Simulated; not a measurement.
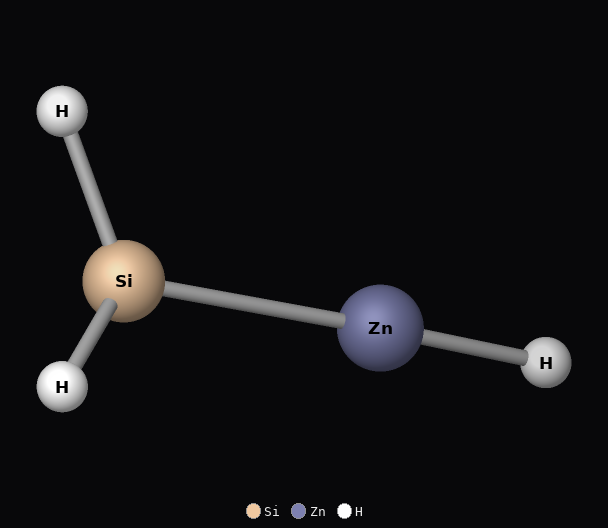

The species is neutral and a spin doublet. The geometry was computed by an optimisation with PBE0-D4/def2-TZVP. No frequency run is at hand to confirm it as a minimum. Level of theory: UKS PBE0-D4/def2-TZVP.

What is the ⟨S²⟩ of the determinant?

0.757.

Estimate the dipole moment.

0.15 D.

The PBE0-D4/def2-TZVP run behind this (5 atoms in its input) took 17 s of wall time on 2 threads of Arm Neoverse V2. The host was shared, so the time is rough. The program was a development build.
